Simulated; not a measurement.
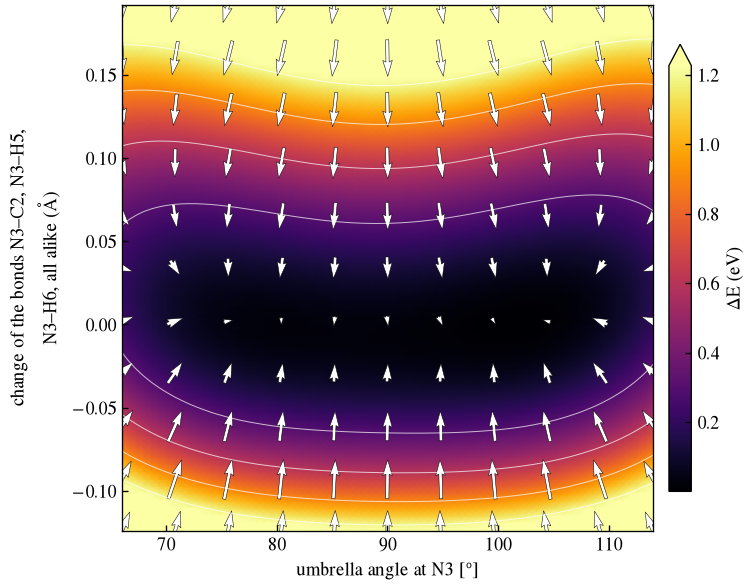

Energy landscape of CH3N2, SMILES [N]=CN, spin multiplicity 2. Coordinates scanned: (1) umbrella angle at N3 (between each of its bonds and their common axis; 90 is planar); (2) change of the bonds N3–C2, N3–H5, N3–H6, all alike. Nothing is relaxed (all other coordinates rigid). The grid has 11 × 11 points. Points are written as (first, second). Energies: eV, counted from the relaxed molecule at the same level. These are results of UKS CAM-B3LYP-D4/def2-TZVP, not measurements.

In the figure: a smooth colour map with a few white contour lines, arrows along the force (downhill), their lengths compressed, one colour for all values above the top of the scale. Between grid points the surface is interpolated. 

Question: Describe this landscape.

Answer: The lowest grid point is at (99.6°, 0.002 Å), 0.0026 eV from the relaxed molecule at the same level. The highest grid point, (66.0°, −0.124 Å), lies 1.93 eV above the lowest. Round the minimum the valley is somewhat tilted: raising the first coordinate shifts the best value of the second coordinate upwards (coupling k₁₂/√(k₁₁k₂₂) about −0.4).

Each point was launched as `dft run input.yaml --threads 1 --pin off --max-ram 2560MiB --backend cpu --events-out ev --progress --plain --runs-dir out`. Time for the 121 points that were run: 11 min on 1 thread of AMD EPYC 7R43 64-Core Processor (Zen 3), on a shared host.
